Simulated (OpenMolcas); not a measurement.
Single-point calculation, with input and output: GaClF

GaClF, multiplicity 4, computed with HF/3-21G, UHF (OpenMolcas 26.06).

The geometry is that of the parent species in another charge or spin state. The geometry comes from this level: PBE0-D4/def2-TZVP.

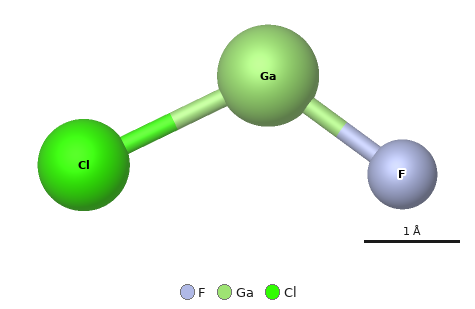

Figure 1. The structure (ball-and-stick view, seen on its broad side). Sticks mark near contacts.

## Input file
```
>>> EXPORT MOLCAS_PRINT=2
&GATEWAY
BasLib=$CurrDir
Coord
3
bohr
F     -2.68548980     0.55916996    -1.42636528
Ga     0.12547781     1.22756609     0.21202727
Cl     2.53960294    -1.90919030     1.18920465
Basis=3-21G
Group=NoSym
&SEWARD
&SCF
UHF
Spin=4
Thresholds=1e-10 1e-07 1e-07 1e-05
PrOrbitals=1 1
```

Run on 1 thread of AMD EPYC (Zen 3), 128 GiB of memory available, shared host.

Run as:
```bash
export MOLCAS_MEM=1860
pymolcas mol.input > mol.log
```

## Log
```
--- Start Module: gateway ---

                                              &GATEWAY

                       available to each process: 1.9 GB of memory, 1 thread

 Basis Set     1 Label: F.3-21G
 Basis set is read from library:.
 basistype.tbl is not found

 Basis Set     2 Label: GA.3-21G
 Basis set is read from library:.
 basistype.tbl is not found

 Basis Set     3 Label: CL.3-21G
 Basis set is read from library:.
 basistype.tbl is not found

++    Symmetry information:
      ---------------------

                    Character Table for C1

                             E
                    a        1  x, y, xy, Rz, z, xz, Ry, yz, Rx, I
--

++    Basis set information:
      ----------------------

      Basis set label: F.3-21G.........

      Electronic valence basis set:
      ------------------
      Associated Effective Charge   9.000000 au
      Associated Actual Charge      9.000000 au
      Nuclear Model: Point charge

      Shell  nPrim  nBasis  Cartesian Spherical Contaminant
         s       6       3        X
         p       3       2        X

      Basis set label: GA.3-21G.........

      Electronic valence basis set:
      ------------------
      Associated Effective Charge  31.000000 au
      Associated Actual Charge     31.000000 au
      Nuclear Model: Point charge

      Shell  nPrim  nBasis  Cartesian Spherical Contaminant
         s      12       5        X
         p       9       4        X
         d       3       1                 X

      Basis set label: CL.3-21G.........

      Electronic valence basis set:
      ------------------
      Associated Effective Charge  17.000000 au
      Associated Actual Charge     17.000000 au
      Nuclear Model: Point charge

      Shell  nPrim  nBasis  Cartesian Spherical Contaminant
         s       9       4        X
         p       6       3        X
--

++    Molecular structure info:
      -------------------------

                    ************************************************
                    **** Cartesian Coordinates / bohr, angstrom ****
                    ************************************************

     Center  Label                x              y              z                     x              y              z
        1      F1              -2.685490       0.559170      -1.426365             -1.421100       0.295900      -0.754800
        2      GA2              0.125478       1.227566       0.212027              0.066400       0.649600       0.112200
        3      CL3              2.539603      -1.909190       1.189205              1.343900      -1.010300       0.629300

                    ***************************************
                    *    InterNuclear Distances / bohr    *
                    ***************************************

               1 F1            2 GA2           3 CL3
    1 F1       0.000000
    2 GA2      3.321539        0.000000
    3 CL3      6.343154        4.077023        0.000000

                    *******************************************
                    *    InterNuclear Distances / angstrom    *
                    *******************************************

               1 F1            2 GA2           3 CL3
    1 F1       0.000000
    2 GA2      1.757683        0.000000
    3 CL3      3.356653        2.157468        0.000000
--

            Nuclear Potential Energy            237.37867914 au

--- Stop Module: gateway /rc=_RC_ALL_IS_WELL_ ---

--- Start Module: seward ---

                                              &SEWARD

                       available to each process: 1.9 GB of memory, 1 thread

               SEWARD will generate:
                  Multipole Moment integrals up to order  2
                  Kinetic Energy integrals
                  Nuclear Attraction integrals (point charge)
                  One-Electron Hamiltonian integrals
                  Velocity integrals
                  Orbital angular momentum around (  0.3779   0.2317   0.2368 )
                  Velocity quadrupole around (  0.3779   0.2317   0.2368 )
                  Two-Electron Repulsion integrals

                   Integrals are discarded if absolute value <: 1.00E-14
                   Integral cutoff threshold is set to       <: 1.00E-16

            Nuclear Potential Energy            237.37867914 au

      Basis set specifications :
      Symmetry species         a
      Basis functions           44

--- Stop Module: seward /rc=_RC_ALL_IS_WELL_ ---
--- Module seward spent 1 second ---

--- Start Module: scf ---

                                                &SCF

                       available to each process: 1.9 GB of memory, 1 thread

++    Input section:
      --------------

      Header of the integral files:

      Cartesian coordinates in angstrom:
      -----------------------------------------------------
      No.  Label        X            Y            Z
      -----------------------------------------------------
       1   F1        -1.42110000   0.29590000  -0.75480000
       2   GA2        0.06640000   0.64960000   0.11220000
       3   CL3        1.34390000  -1.01030000   0.62930000
      -----------------------------------------------------
      Nuclear repulsion energy =  237.37867914
--

++    Orbital specifications:
      -----------------------

      Symmetry species               1
                                     a
      Frozen orbitals                0
      Start temperature = 0.500
      End temperature   = 0.010
      Temperature Factor= 0.460
      Deleted orbitals               0
      Total number of orbitals      44
      Number of basis functions     44
--

      Molecular charge                           0.000

++    Optimization specifications:
      ----------------------------

      SCF Algorithm: Conventional USCF
      D(i)-D(i-1) density differences are used
      Number of density matrices in core                 5
      Maximum number of NDDO SCF iterations            400
      Maximum number of HF SCF iterations              400
      Threshold for SCF energy change             1.00E-10
      Threshold for density matrix                1.00E-07
      Threshold for Fock matrix                   1.00E-07
      Threshold for linear dependence             1.00E-09
      Threshold at which DIIS is turned on        1.50E-01
      Maximum depth in the DIIS procedure                5
      Maximum depth in the BFGS Hessian update          30
      Threshold at which QNR/C2DIIS is turned on  7.50E-02
      Threshold for Norm(delta) (QNR/C2DIIS)      1.00E-05
      All orbitals punched on: UHFORB
--

      Input vectors read from INPORB
      Orbital file label: *Guess orbitals

++ Convergence information
                               UHF SCF        iterations: Energy and convergence statistics

Iter     Tot. SCF        One-elec.       Two-elec.     Energy      Max Dij or  Max Fij      DNorm      TNorm      AccCon     Time
         Energy          Energy          Energy        Change      Delta Norm                                                in Sec.

 The total and one-electron energies are shifted by a value of      2000. a.u.

   1  -466.659379890 -1892.204794436  1188.166735402   0.00E+00    7.96E-02*   1.32E+01*    1.19E+01   2.80E+02   None         0.
   2  -468.215156892 -1916.646800286  1211.052964250  -1.56E+00*   1.14E-01*   1.22E-01*    3.35E+00   2.83E+02   EDIIS        0.
   3  -469.363581551 -1917.773777910  1211.031517215  -1.15E+00*   1.87E-01*   1.51E-01*    2.17E+00   2.83E+02   EDIIS        0.
   4  -469.451948096 -1916.853720423  1210.023093183  -8.84E-02*   1.05E-01*   1.63E-01*    1.61E+00   2.83E+02   EDIIS        0.
   5  -469.697632563 -1918.678441020  1211.602129313  -2.46E-01*   2.83E-01*   1.19E-01*    1.53E+00   2.83E+02   EDIIS        0.
   6  -469.627091392 -1917.814818270  1210.809047734   7.05E-02*   5.16E-02*   4.43E-02*    1.10E+00   2.83E+02   EDIIS        0.
   7  -469.814348437 -1918.489796192  1211.296768611  -1.87E-01*   6.86E-02*   4.80E-02*    5.86E-01   2.83E+02   EDIIS        0.
   8  -469.902390756 -1918.717573667  1211.436503767  -8.80E-02*   2.49E-01*   3.97E-02*    6.56E-01   2.83E+02   EDIIS        0.
   9  -469.911004700 -1918.946865155  1211.657181311  -8.61E-03*   1.16E-01*   1.82E-02*    2.68E-01   2.83E+02   EDIIS        0.

       Fermi aufbau procedure completed!
      nOcc(alpha)=   30
      nOcc(beta) =   27

  10  -469.914476462 -1918.916453830  1211.623298225  -3.47E-03*   8.64E-02*   1.30E-02*    1.79E-01   2.83E+02   c2DIIS       0.
  11  -469.915496409 -1918.993638865  1211.699463312  -1.02E-03*   1.99E-02*   1.84E-02*    9.59E-02   2.83E+02   c2DIIS       0.
  12  -469.916041032 -1918.980966076  1211.686245900  -5.45E-04*   1.22E-02*   1.64E-03*    3.42E-02   2.83E+02   QNRc2DIIS    0.
  13  -469.916063861 -1918.993525637  1211.698782632  -2.28E-05*   5.82E-03*   1.40E-03*    1.76E-02   2.83E+02   QNRc2DIIS    0.
  14  -469.916069680 -1918.987529550  1211.692780726  -5.82E-06*   1.61E-03*   1.73E-04*    6.68E-03   2.83E+02   QNRc2DIIS    0.
  15  -469.916069971 -1918.988930711  1211.694181596  -2.91E-07*   6.28E-04*   6.06E-05*    1.87E-03   2.83E+02   QNRc2DIIS    0.
  16  -469.916070019 -1918.988093441  1211.693344279  -4.75E-08*   2.82E-04*   2.78E-05*    8.24E-04   2.83E+02   QNRc2DIIS    0.
  17  -469.916070028 -1918.988241611  1211.693492439  -9.50E-09*   1.36E-04*   9.81E-06*    3.99E-04   2.83E+02   QNRc2DIIS    0.
  18  -469.916070030 -1918.988249612  1211.693500439  -1.69E-09*   3.12E-05*   4.87E-06*    1.83E-04   2.83E+02   QNRc2DIIS    0.
  19  -469.916070030 -1918.988274551  1211.693525377  -1.41E-10*   1.16E-05*   2.95E-06*    4.44E-05   2.83E+02   QNRc2DIIS    0.
  20  -469.916070030 -1918.988272896  1211.693523722  -1.91E-11    2.91E-06    2.99E-07*    1.92E-05   2.83E+02   QNRc2DIIS    0.
  21  -469.916070030 -1918.988274992  1211.693525818  -1.36E-12    8.49E-07    1.42E-07*    4.23E-06   2.83E+02   QNRc2DIIS    0.
  22  -469.916070030 -1918.988273976  1211.693524802  -4.55E-13    2.90E-07    5.97E-08     1.18E-06   2.83E+02   QNRc2DIIS    0.

       Convergence after  22 Iterations
--

 *****************************************************************************************************************************
 *                                             SCF/KS-DFT Program, Final results                                             *
 *                                                       Final Results                                                       *
 *****************************************************************************************************************************

::    Total SCF energy                              -2469.9160700299
      One-electron energy                           -3918.9882739761
      Two-electron energy                            1211.6935248025
      Nuclear repulsion energy                        237.3786791438
      Kinetic energy (interpolated)                  2471.0465006591
      Virial theorem                                    0.9995425296
      Total spin, S(S+1)                                3.7526543835
      Total spin, S                                     1.5006634858
      Max non-diagonal density matrix element           0.0000001468
      Max non-diagonal Fock matrix element              0.0000000339

      All orbitals with orbital energies smaller than  E(LUMO)+0.5 are printed

++    Molecular orbitals:
      -------------------

      Title: UHF orbitals (alpha)

      Molecular orbitals for symmetry species 1: a

          Orbital            1         2         3         4         5         6         7         8         9        10
          Energy         -376.4330 -104.2699  -47.9653  -42.2242  -42.2233  -42.2218  -26.0454  -10.6663   -8.1466   -8.1246
          Occ. No.          1.0000    1.0000    1.0000    1.0000    1.0000    1.0000    1.0000    1.0000    1.0000    1.0000

          Orbital           11        12        13        14        15        16        17        18        19        20
          Energy           -8.1202   -6.3658   -4.4419   -4.4388   -4.4356   -1.4589   -1.2841   -1.1209   -1.1209   -1.1201
          Occ. No.          1.0000    1.0000    1.0000    1.0000    1.0000    1.0000    1.0000    1.0000    1.0000    1.0000

          Orbital           21        22        23        24        25        26        27        28        29        30
          Energy           -1.1138   -1.1108   -0.7022   -0.6919   -0.6277   -0.5766   -0.5538   -0.5262   -0.3725   -0.2067
          Occ. No.          1.0000    1.0000    1.0000    1.0000    1.0000    1.0000    1.0000    1.0000    1.0000    1.0000

          Orbital           31        32        33        34        35        36
          Energy            0.1037    0.1457    0.2262    0.2747    0.3271    0.4497
          Occ. No.          0.0000    0.0000    0.0000    0.0000    0.0000    0.0000

--

      All orbitals with orbital energies smaller than  E(LUMO)+0.5 are printed

++    Molecular orbitals:
      -------------------

      Title: UHF orbitals (beta)

      Molecular orbitals for symmetry species 1: a

          Orbital            1         2         3         4         5         6         7         8         9        10
          Energy         -376.4291 -104.2563  -47.9608  -42.2210  -42.2188  -42.2186  -26.0386  -10.6518   -8.1138   -8.1119
          Occ. No.          1.0000    1.0000    1.0000    1.0000    1.0000    1.0000    1.0000    1.0000    1.0000    1.0000

          Orbital           11        12        13        14        15        16        17        18        19        20
          Energy           -8.0933   -6.3528   -4.4370   -4.4282   -4.4235   -1.4392   -1.1629   -1.1150   -1.1126   -1.1057
          Occ. No.          1.0000    1.0000    1.0000    1.0000    1.0000    1.0000    1.0000    1.0000    1.0000    1.0000

          Orbital           21        22        23        24        25        26        27        28        29        30
          Energy           -1.1031   -1.0996   -0.6378   -0.5874   -0.5318   -0.5232   -0.5174   -0.1522    0.0212    0.1251
          Occ. No.          1.0000    1.0000    1.0000    1.0000    1.0000    1.0000    1.0000    0.0000    0.0000    0.0000

          Orbital           31        32        33
          Energy            0.1440    0.1824    0.2946
          Occ. No.          0.0000    0.0000    0.0000

--

++    Molecular charges:
      ------------------

      Mulliken charges per centre and basis function type
      ---------------------------------------------------

                            F1                      GA2                     CL3
                     alpha        beta       alpha        beta       alpha        beta
      1s           1.9823      1.9796      3.9239      3.1728      2.9896      3.0025
      2px          0.8995      0.8630      2.3837      2.0960      1.9688      1.7333
      2pz          0.9658      0.9285      2.8204      2.0541      1.9914      1.2385
      2py          0.9536      0.9510      2.1852      2.0739      1.9533      1.9247
      3d2+         0.0000      0.0000      0.9955      0.9957      0.0000      0.0000
      3d1+         0.0000      0.0000      0.9941      0.9938      0.0000      0.0000
      3d0          0.0000      0.0000      0.9984      0.9983      0.0000      0.0000
      3d1-         0.0000      0.0000      0.9988      0.9985      0.0000      0.0000
      3d2-         0.0000      0.0000      0.9956      0.9959      0.0000      0.0000
      Total        4.8013      4.7220     16.2957     14.3789      8.9030      7.8991
      Total              9.5233                 30.6746                 16.8021

      Charge           -0.5233                  0.3254                  0.1979

      Total electronic charge=   57.000000

      Total            charge=   -0.000000
--

++    Molecular orbitals:
      -------------------

      Title: Natural orbitals

      Molecular orbitals for symmetry species 1: a

          Orbital            1         2         3         4         5         6         7         8         9        10
          Energy         -376.4311 -104.2578  -47.9629  -42.2213  -42.2219  -42.2198  -25.2171  -10.6472   -8.0887   -8.1054
          Occ. No.          2.0000    2.0000    2.0000    2.0000    2.0000    2.0000    2.0000    2.0000    2.0000    2.0000

          Orbital           11        12        13        14        15        16        17        18        19        20
          Energy           -5.9728   -3.9782   -1.7247   -4.4249   -5.1487   -1.3913   -1.4073   -7.6592   -1.2624   -1.3481
          Occ. No.          2.0000    2.0000    2.0000    2.0000    2.0000    2.0000    2.0000    2.0000    2.0000    2.0000

          Orbital           21        22        23        24        25        26        27        28        29        30
          Energy           -1.1433   -0.8624   -0.6317   -0.5439   -0.6459   -0.8956   -0.7463   -0.4127   -0.1721   -0.0270
          Occ. No.          2.0000    1.9999    1.9999    1.9999    1.9998    1.9997    1.9994    1.0000    1.0000    1.0000

          Orbital           31        32        33        34        35        36        37        38        39        40
          Energy            0.3701    0.5540    0.5165    1.1659    0.7483    0.8078    1.2248    2.0428    0.5921    0.7554
          Occ. No.          0.0006    0.0003    0.0002    0.0001    0.0001    0.0001    0.0000    0.0000    0.0000    0.0000

          Orbital           41        42        43        44
          Energy            1.4244    1.0643    1.9079    2.3863
          Occ. No.          0.0000    0.0000    0.0000    0.0000

--

++    Molecular properties:
      ---------------------

      Charge (e):
                      =   -0.0000
      Dipole Moment (debye):
      Origin of the operator (angstrom)=    0.2000    0.1226    0.1253
                   X=  4.2910E+00               Y= -2.0698E+00               Z=  2.1430E+00           Total=  5.2239E+00
      Quadrupole Moment (debye*angstrom):
      Origin of the operator (angstrom)=    0.2000    0.1226    0.1253
                  XX= -3.9018E+01              XY= -1.5094E+00              XZ= -1.7432E+00              YY= -3.2644E+01
                  YZ= -4.2697E-01              ZZ= -3.7211E+01
      In traceless form (debye*angstrom)
                  XX= -4.0903E+00              XY= -2.2641E+00              XZ= -2.6149E+00              YY=  5.4704E+00
                  YZ= -6.4046E-01              ZZ= -1.3801E+00
--

--- Stop Module: scf /rc=_RC_ALL_IS_WELL_ ---
--- Module scf spent 2 seconds ---

.##################.
.# Happy landing! #.
.##################.

    Timing: Wall=3.88 User=2.84 System=0.98
```

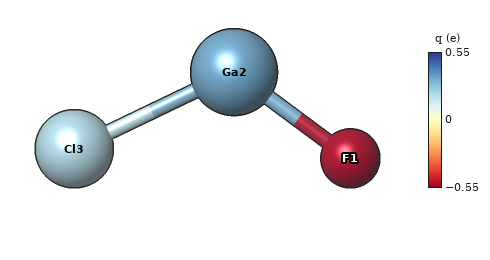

Figure 2. Mulliken charges, as the colour of each atom (ball-and-stick view, seen on its broad side; atoms are numbered from 1 in the order of the input). By element: F −0.52, Ga +0.33 and Cl +0.20 e.

## Results in brief

```tsv
quantity	value
outcome	converged
total energy	−2469.916070 hartree
basis functions	44
⟨S²⟩	3.753
dipole moment	5.22 debye
wall time	4.5 s
peak memory	0.38 GiB
```
